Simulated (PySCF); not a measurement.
C$_{4}$H$_{12}$Si$_{3}$ (SMILES [SiH3]/C=C/[SiH2][SiH]1CC1)

```xyz
19

Si   -4.1238   -0.8864   -0.4888
C    -2.5553   -0.1610    0.2547
C    -1.5164    0.3049   -0.4346
Si    0.0655    1.0088    0.2997
Si    1.8114   -0.0964   -0.6972
C     3.3690   -0.5158    0.2910
C     3.5437    0.6638   -0.6591
H    -5.2535    0.0092   -0.2235
H    -4.3798   -2.1893    0.1311
H    -3.9434   -1.0439   -1.9329
H    -2.4993   -0.1253    1.3379
H    -1.5711    0.2697   -1.5183
H     0.0887    2.4565    0.0282
H     0.0114    0.8519    1.7605
H     1.6514   -0.9928   -1.8444
H     3.9467   -1.3983    0.0578
H     3.4161   -0.2834    1.3458
H     3.6969    1.6269   -0.1923
H     4.2317    0.5103   -1.4774
```

Geometry: GFN2-xTB.

Computed with PySCF 2.14.0, CAM-B3LYP/def2-SVPD, SCF density, gas phase.

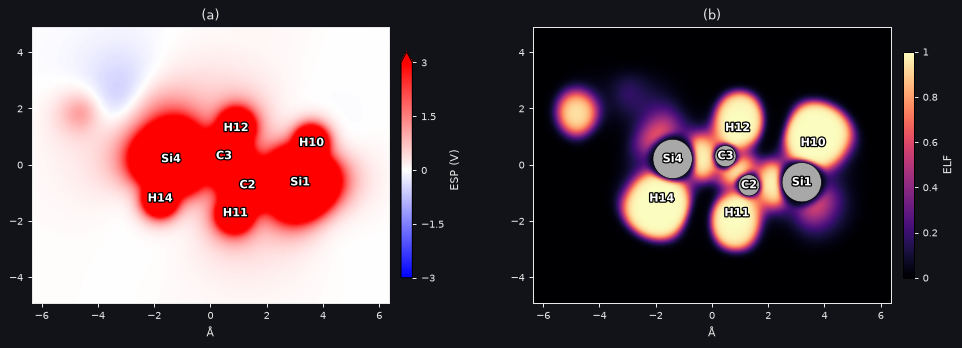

Figure 1. (a) molecular electrostatic potential; (b) ELF on the plane of atoms Si1, C2 and C3. Grey discs cover the atomic cores in the ELF map.

**Read the bonding off the picture.**

Atoms in the plane: Si, C and H.
C–C (1.33 Å): the ELF peaks at about 0.90 between the atoms: a multiple bond.
C–Si (1.88 Å): the ELF peaks at about 1 between the atoms: localised, covalent bonding.
C–H (1.09 Å): the ELF climbs to about 1 towards the hydrogen, as it does in any bond to H (a covalent bond by its length).
Si–H (1.46 Å): the ELF climbs to about 1 towards the hydrogen.
In this plane, outside the dense part of the molecule, the potential is most negative (−0.5 V) near C7, which lies off the plane.

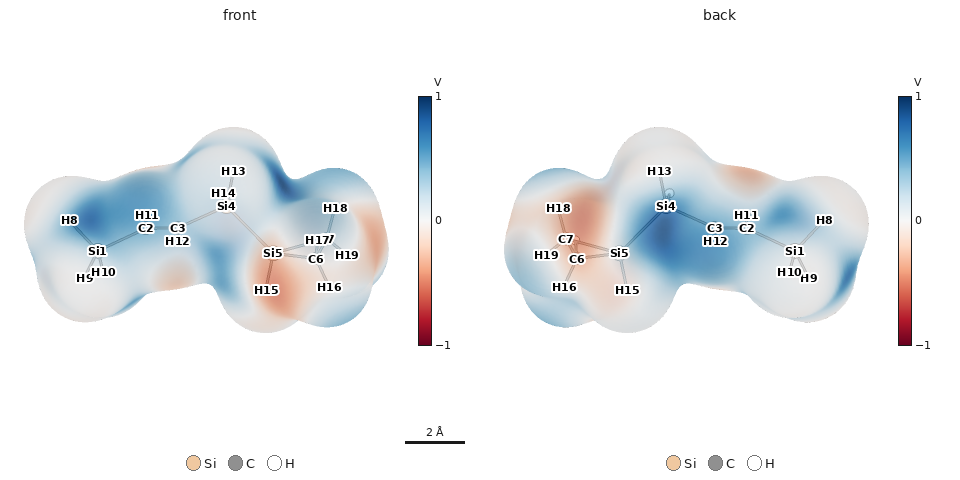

Figure 2. The electrostatic potential painted on the density surface at 0.001 e/bohr³, seen from the front and from behind; the colour scale runs from red (negative) to blue (positive).

**Where is the surface potential most negative and most positive?**

The most negative region (about −0.5 V) lies over C6 and C7, the most positive (about +0.9 V) over Si4 and Si5.

**How polar is the molecule by this calculation?**

Its dipole moment is 0.26 D.

Time and hardware: the TDDFT CAM-B3LYP/def2-SVPD run behind this (19 atoms in its input) took 1.7 min of wall time on one thread of Intel Xeon at 2.7 GHz, with a peak memory of 1.1 GiB. The host was shared with other jobs, which can slow a run.
